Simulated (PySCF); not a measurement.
## Single-point calculation, with input and output: CH$_{6}$FNSn

The run: single-point calculation of CH$_{6}$FNSn, SMILES [CH3][SnH]([NH2])[F]. Method and program: HF/3-21G, RHF (PySCF 2.14.0).

The geometry comes from this level: PBE0-D4/def2-TZVP.

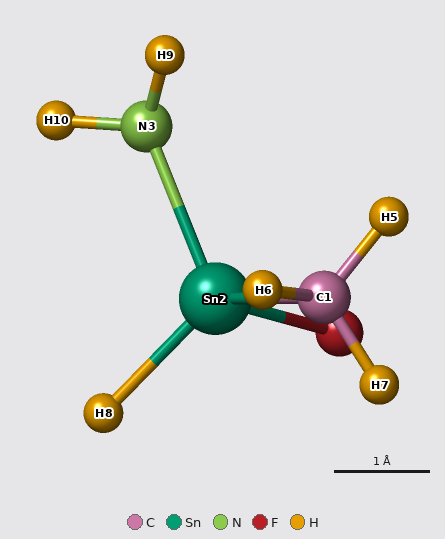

The structure (ball-and-stick view, seen at a tilt; atoms are numbered from 1 in the order of the input). Sticks mark near contacts. Bond lengths as drawn: C–H 1.09 Å, C–Sn 2.12 Å, F–Sn 1.93 Å, H–N 1.01 Å, H–Sn 1.70 Å and N–Sn 2.00 Å.

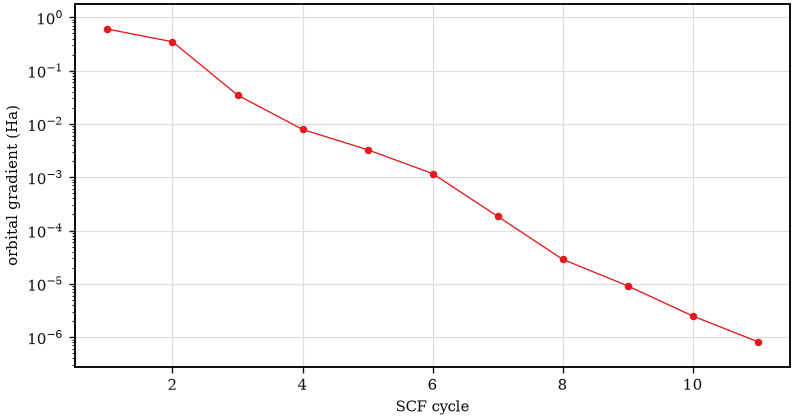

Convergence of the self-consistent field: orbital gradient against the SCF cycle. The residual falls at every step.

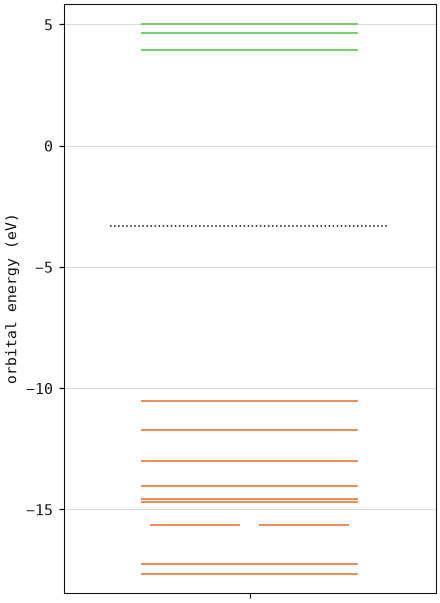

Orbital energies near the frontier; the dotted line parts filled from empty levels, and levels within 0.02 eV of each other stand side by side. Highest filled −10.53 eV, lowest empty 3.94 eV, 14.47 eV apart.

The input and output of the run follow.

**Input (input.py)**
```python
from pyscf import gto, scf

mol = gto.Mole()
mol.atom = '''
C     -1.023300     1.186900     0.305600
Sn    -0.012600    -0.424100    -0.632800
N      1.522200    -1.085200     0.465800
F     -1.308600    -1.855400    -0.593400
H     -1.191500     0.935400     1.352900
H     -0.432400     2.100700     0.242800
H     -1.985300     1.342500    -0.181300
H      0.413300    -0.329300    -2.280300
H      1.719700    -0.610700     1.333200
H      2.381600    -1.312000    -0.009700
'''
mol.verbose = 4
mol.max_memory = 1860
mol.basis = '3-21g'
mol.build()

hf = scf.RHF(mol)
hf.conv_tol = 1e-10
hf.kernel()
if not hf.converged:
    hf = hf.newton().run(hf.mo_coeff, hf.mo_occ)

etot = hf.e_tot
print(f'total energy: {etot:.8f} hartree')
```

Launched with:
```bash
OMP_NUM_THREADS=1 python input.py
```

**Log**
```
PySCF version 2.14.0

[INPUT] num. atoms = 10
[INPUT] num. electrons = 78
[INPUT] charge = 0
[INPUT] spin (= nelec alpha-beta = 2S) = 0
[INPUT] symmetry False subgroup None
[INPUT] Mole.unit = angstrom
[INPUT] Symbol           X                Y                Z      unit          X                Y                Z       unit  Magmom
[INPUT]  1 C     -1.023300000000   1.186900000000   0.305600000000 AA   -1.933756743267   2.242915937246   0.577500303667 Bohr   0.0
[INPUT]  2 Sn    -0.012600000000  -0.424100000000  -0.632800000000 AA   -0.023810549170  -0.801432849428  -1.195818691625 Bohr   0.0
[INPUT]  3 N      1.522200000000  -1.085200000000   0.465800000000 AA    2.876541106813  -2.050730790378   0.880234428822 Bohr   0.0
[INPUT]  4 F     -1.308600000000  -1.855400000000  -0.593400000000 AA   -2.472895606606  -3.506197851518  -1.121363482317 Bohr   0.0
[INPUT]  5 H     -1.191500000000   0.935400000000   1.352900000000 AA   -2.251608677419   1.767649816918   2.556610473924 Bohr   0.0
[INPUT]  6 H     -0.432400000000   2.100700000000   0.242800000000 AA   -0.817117576262   3.969747669874   0.458825503044 Bohr   0.0
[INPUT]  7 H     -1.985300000000   1.342500000000  -0.181300000000 AA   -3.751673275099   2.536957322229  -0.342607346384 Bohr   0.0
[INPUT]  8 H      0.413300000000  -0.329300000000  -2.280300000000 AA    0.781023807283  -0.622286812819  -4.309142481846 Bohr   0.0
[INPUT]  9 H      1.719700000000  -0.610700000000   1.333200000000 AA    3.249762016415  -1.154055744272   2.519382869270 Bohr   0.0
[INPUT] 10 H      2.381600000000  -1.312000000000  -0.009700000000 AA    4.500571738264  -2.479320675429  -0.018330343408 Bohr   0.0

nuclear repulsion = 415.828049291825
number of shells = 40
number of NR pGTOs = 144
number of NR cGTOs = 70
basis = 3-21g
ecp = {}

******** <class 'pyscf.scf.hf.RHF'> ********
method = RHF
initial guess = minao
damping factor = 0
level_shift factor = 0
DIIS = <class 'pyscf.scf.diis.CDIIS'>
diis_start_cycle = 1
diis_space = 8
diis_damp = 0
SCF conv_tol = 1e-10
SCF conv_tol_grad = None
SCF max_cycles = 50
direct_scf = True
direct_scf_tol = 1e-13
Set gradient conv threshold to 1e-05
Initial guess from minao.
init E= -6177.25140074643
  HOMO = -0.319498398936745  LUMO = 0.0133885121717912  gap/eV = 9.05831
cycle= 1 E= -6190.44316268055  delta_E= -13.2  |g|= 0.601  |ddm|= 2.75
  HOMO = -0.356663417266466  LUMO = 0.134315275258603  gap/eV = 13.36021
cycle= 2 E= -6190.50150798078  delta_E= -0.0583  |g|= 0.348  |ddm|= 0.784
  HOMO = -0.38560407141839  LUMO = 0.142074972997869  gap/eV = 14.35888
cycle= 3 E= -6190.51836856977  delta_E= -0.0169  |g|= 0.0348  |ddm|= 0.232
  HOMO = -0.387395482270764  LUMO = 0.144178996337884  gap/eV = 14.46488
cycle= 4 E= -6190.51902167094  delta_E= -0.000653  |g|= 0.00788  |ddm|= 0.077
  HOMO = -0.385631316607801  LUMO = 0.144846145605904  gap/eV = 14.43503
cycle= 5 E= -6190.51906282432  delta_E= -4.12e-05  |g|= 0.00328  |ddm|= 0.0185
  HOMO = -0.386815584192967  LUMO = 0.144676356530544  gap/eV = 14.46263
cycle= 6 E= -6190.51906841373  delta_E= -5.59e-06  |g|= 0.00117  |ddm|= 0.00622
  HOMO = -0.386798157506442  LUMO = 0.144640605589681  gap/eV = 14.46119
cycle= 7 E= -6190.51906931438  delta_E= -9.01e-07  |g|= 0.000185  |ddm|= 0.00323
  HOMO = -0.386801732203884  LUMO = 0.144657914212906  gap/eV = 14.46175
cycle= 8 E= -6190.51906933961  delta_E= -2.52e-08  |g|= 2.88e-05  |ddm|= 0.000614
  HOMO = -0.386803878580838  LUMO = 0.144654177523493  gap/eV = 14.46171
cycle= 9 E= -6190.51906934038  delta_E= -7.77e-10  |g|= 9.17e-06  |ddm|= 9.26e-05
  HOMO = -0.386805055296661  LUMO = 0.144654192931059  gap/eV = 14.46174
cycle= 10 E= -6190.51906934049  delta_E= -1.06e-10  |g|= 2.49e-06  |ddm|= 3.79e-05
  HOMO = -0.38680539570354  LUMO = 0.144653989165076  gap/eV = 14.46175
cycle= 11 E= -6190.51906934049  delta_E=    0  |g|= 8.22e-07  |ddm|= 7.31e-06
  HOMO = -0.386805337580183  LUMO = 0.144654017289637  gap/eV = 14.46175
Extra cycle  E= -6190.51906934048  delta_E= 1.55e-11  |g|= 3.73e-07  |ddm|= 1.67e-06
converged SCF energy = -6190.51906934048
total energy: -6190.51906934 hartree
```

**Results in brief**

```tsv
quantity	value
outcome	converged
total energy	−6190.519069 hartree
basis functions	70
HOMO	−10.53 eV
LUMO	3.94 eV
dipole moment	4.51 D
hardware	1 thread of Arm Neoverse V1, 112 GiB of memory available, shared host
wall time	1.3 s
peak memory	0.12 GiB
```

Further notes kept with the run: no relativistic term for heavy atoms.
